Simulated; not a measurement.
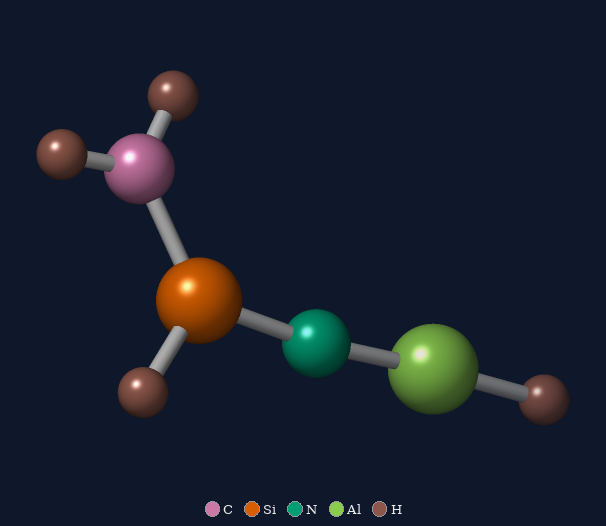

The picture shows a molecular structure as a ball-and-stick model. Every bond is drawn as one stick, whatever its order.

Describe the molecule.

It has 8 atoms: 1 carbon, 4 hydrogen, 1 aluminium, 1 nitrogen and 1 silicon (CH₄AlNSi). This geometry has Cs symmetry. All atoms lie on one plane. Coordination: 1 C trigonal planar; 1 Si trigonal planar; 1 N linear; 1 Al linear.

More results for the same structure follow; atom numbers are the same in all pictures, views and colours differ. Computed geometry: PBE0-D4/def2-TZVP optimisation. No frequency run is at hand to confirm it as a minimum.

Electronic properties

No frequency run is at hand to confirm it as a minimum. Level of theory: RKS PBE0-D4/def2-TZVPP.

What does the calculation give?

- HOMO energy (Kohn–Sham orbital): −5.15 eV
- LUMO energy (Kohn–Sham orbital): −1.82 eV
- HOMO–LUMO gap: 3.34 eV
- dispersion correction: −16.1 kJ/mol

Charges

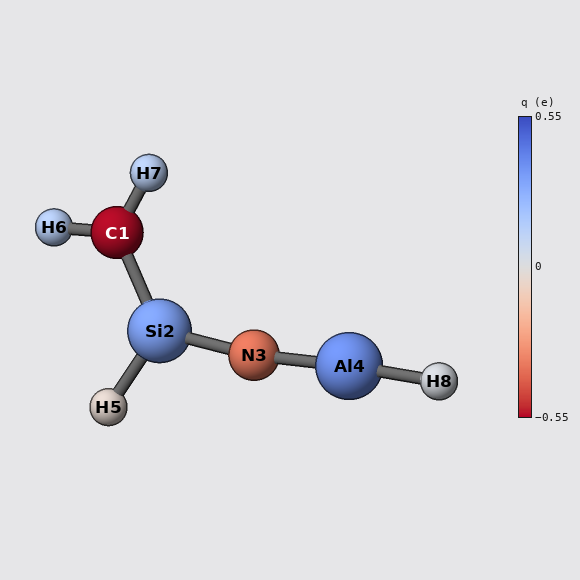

Atoms are coloured by their Mulliken charges. No frequency run is at hand to confirm it as a minimum. Method: RKS PBE0-D4/def2-TZVP.

Give the Mulliken charges atom by atom.

```csv
atom,value (e)
C1,−0.54
Si2,0.30
N3,−0.35
Al4,0.36
H5,−0.04
H6,0.13
H7,0.12
H8,0.02
```

Dipole moment

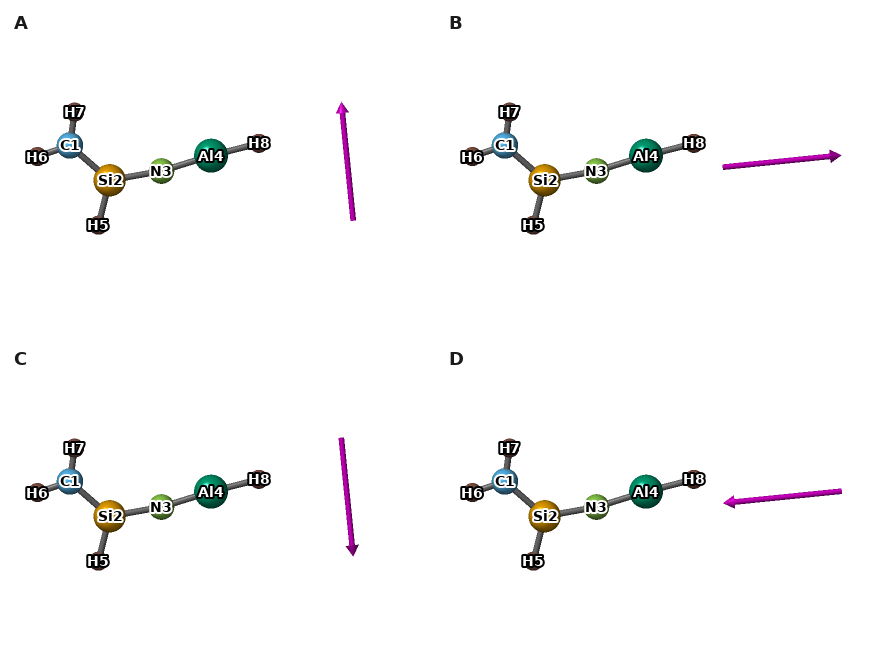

The same molecule four times, each with an arrow. No frequency run is at hand to confirm it as a minimum. Method: RKS PBE0-D4/def2-TZVP.

Question: Which arrow points along the dipole moment, from the negative to the positive end?

Answer: B. The dipole moment is 6.20 D; it points from the side of H6 to the side of H8 (the outermost atoms at the two ends).

Mulliken values depend strongly on the basis set and can even reverse the polarity of a bond.

Wall-clock times with 8 atoms in the input: PBE0-D4/def2-TZVPP, 2.6 s; PBE0-D4/def2-TZVP, 22 s. They ran on 2 threads of Intel Xeon 6975P-C. Launch command: `dft run in.yaml --threads 2 --pin off --events-out ev --progress --plain --max-ram 4352MiB`. Each time covers all that its run computed. The hosts were shared with other jobs. The program was a development build.
